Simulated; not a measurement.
Frequency calculation of CH₆FNSi

CH₆FNSi, computed with HF/6-31G*, RHF.

The geometry was optimised with HF/6-31G*. Figures and captions count atoms from 1; the log counts them from 0 in places.

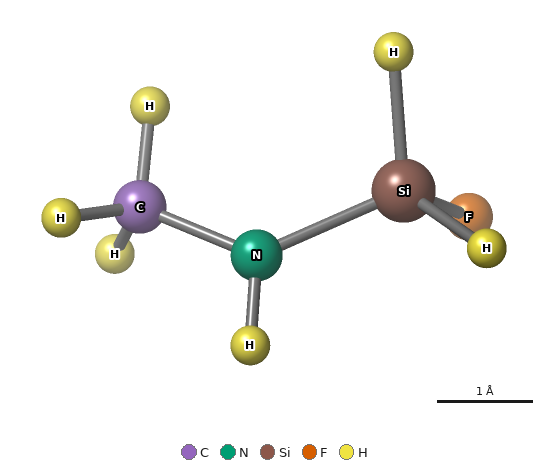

*The structure as given in the input (ball-and-stick view, seen at a tilt).*

Bond lengths as drawn: C–H 1.08 to 1.09 Å, C–N 1.45 Å, F–Si 1.60 Å, H–N 1.00 Å, H–Si 1.47 Å and N–Si 1.70 Å.

**Input file**
```yaml
basis:
  gaussian:
    orbitals: "6-31G*"
crystal:
  periodic: [false, false, false]
  atoms:
    - symbol: C
      position_ang: [-0.854994, 0.864841, -0.714127]
    - symbol: "N"
      position_ang: [-0.501954, -0.071996, 0.337442]
    - symbol: Si
      position_ang: [1.033869, -0.744824, 0.611539]
    - symbol: F
      position_ang: [1.426739, -1.917621, -0.403931]
    - symbol: H
      position_ang: [-1.298527, 0.376728, -1.577742]
    - symbol: H
      position_ang: [-1.552291, 1.610197, -0.346668]
    - symbol: H
      position_ang: [0.034388, 1.386434, -1.047564]
    - symbol: H
      position_ang: [-1.291545, -0.513909, 0.759489]
    - symbol: H
      position_ang: [1.036203, -1.339758, 1.953792]
    - symbol: H
      position_ang: [2.051012, 0.298608, 0.430871]
hamiltonian:
  xc: hf
phonons:
  temperatures:
    t_min: 298.15
    t_max: 298.15
    t_step: 1
magnetization:
  spin_polarized: false
```

Launched with:
```bash
dft run in.yaml --threads 1 --pin off --max-ram 3480MiB --events-out events.jsonl --progress --plain --runs-dir runs
```

**The program's output**
```
Functional definition: HF
  name "HF"
  exchange = exact_x
  correlation = 0
841 factors; integrals over basis functions are off by at most 5.5e-4 eV
mean field evaluation 1: about -13174.3268 eV, gradient 3.5e1 eV
mean field evaluation 2: about -13174.3959 eV, gradient 3.5e1 eV
mean field evaluation 4: about -13176.9405 eV, gradient 2.9e0 eV
mean field evaluation 8: about -13176.9664 eV, gradient 1.0e-1 eV
mean field -13176.96646779 eV, -484.2445860226 hartree, gradient 9.0e-6 eV, S^2 0.000000; 0 other end points of the search recorded, 0 dependent functions left out
the calculation of the forces begins
reference -13176.96646779 eV, -484.2445860226 hartree; 21, 21 occupied and 55, 55 virtual orbitals, 841 factors
these checks for a lower state are left out or cut short: stability, starts, cluster_reference, orbital_swaps, neighbouring_geometries, increment
841 factors; integrals over basis functions are off by at most 5.5e-4 eV
mean field evaluation 16: about -13176.9663 eV, gradient 2.1e-4 eV
mean field -13176.96626405 eV, -484.2445785353 hartree, gradient 1.3e-6 eV, S^2 0.000000; 0 other end points of the search recorded, 0 dependent functions left out
[... from here on the field's lines of each further geometry are left out, up to the last ...]
the calculation of the forces begins
reference -13176.96645789 eV, -484.2445856588 hartree; 21, 21 occupied and 55, 55 virtual orbitals, 841 factors
these checks for a lower state are left out or cut short: stability, starts, cluster_reference, orbital_swaps, neighbouring_geometries, increment
841 factors; integrals over basis functions are off by at most 5.5e-4 eV
mean field -13176.96645902 eV, -484.2445857004 hartree, gradient 6.5e-7 eV, S^2 0.000000; 0 other end points of the search recorded, 0 dependent functions left out
the calculation of the forces begins
reference -13176.96645902 eV, -484.2445857004 hartree; 21, 21 occupied and 55, 55 virtual orbitals, 841 factors
Total energy: -13176.96646779 eV, -484.2445860226 hartree
Atom 0 at    -0.854994     0.864841    -0.714127 Å, force     0.000692     0.000839     0.001146 eV/Å
Atom 1 at    -0.501954    -0.071996     0.337442 Å, force    -0.000081    -0.000775     0.000101 eV/Å
Atom 2 at     1.033869    -0.744824     0.611539 Å, force     0.000215     0.000212    -0.000150 eV/Å
Atom 3 at     1.426739    -1.917621    -0.403931 Å, force     0.000053     0.000329    -0.000099 eV/Å
Atom 4 at    -1.298527     0.376728    -1.577742 Å, force     0.000017    -0.000440     0.000008 eV/Å
Atom 5 at    -1.552291     1.610197    -0.346668 Å, force     0.000050     0.000065    -0.000843 eV/Å
Atom 6 at     0.034388     1.386434    -1.047564 Å, force    -0.000393     0.000021    -0.000133 eV/Å
Atom 7 at    -1.291545    -0.513909     0.759489 Å, force    -0.000510     0.000095     0.000075 eV/Å
Atom 8 at     1.036203    -1.339758     1.953792 Å, force    -0.000016    -0.000156     0.000124 eV/Å
Atom 9 at     2.051012     0.298608     0.430871 Å, force    -0.000028    -0.000189    -0.000230 eV/Å
Dipole moment:    -0.340353     0.263634     0.084653 e Å
Vibrations: 102.38 138.52 271.17 354.48 483.67 706.20 824.07 893.09 937.06 1036.33 1063.80 1202.55 1230.07 1255.22 1567.35 1617.35 1642.38 1670.71 2427.79 2431.28 3195.88 3250.07 3279.35 3820.10 cm⁻¹, zero-point energy 2.194575 eV
```

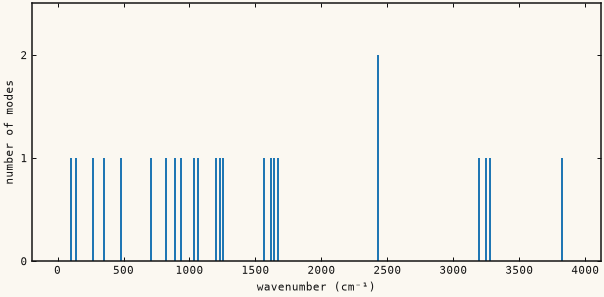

*Harmonic vibrational wavenumbers from the force constants; neighbouring modes closer than 17 cm⁻¹ are counted in one stick.*

24 modes from 102 to 3820 cm⁻¹, none imaginary.

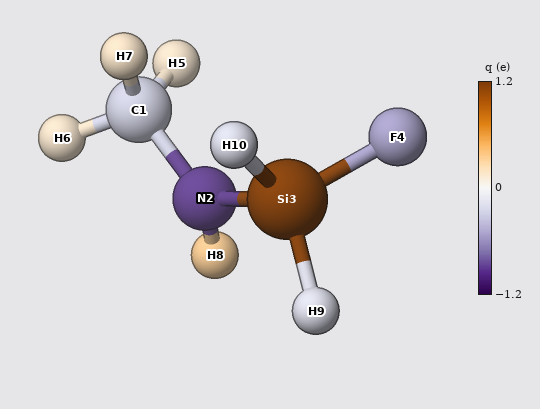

*Mulliken charges, as the colour of each atom (ball-and-stick view, seen at a tilt; atoms are numbered from 1 in the order of the input; Mulliken charges depend strongly on the basis).*

By element: C −0.27, N −0.89, Si +1.15, F −0.51 and H −0.18 to +0.37 e.

**Results in brief**

```tsv
quantity	value
outcome	converged
total energy	−484.244586 hartree
basis functions	76
largest force	0.002 eV/Å
zero-point energy	0.080649 hartree
dipole moment	2.11 D
wavenumbers, lowest and highest	102 and 3820 cm⁻¹
hardware	1 thread of Arm Neoverse V2, 112 GiB of memory available, shared host
wall time	60 s
peak memory	0.13 GiB
```
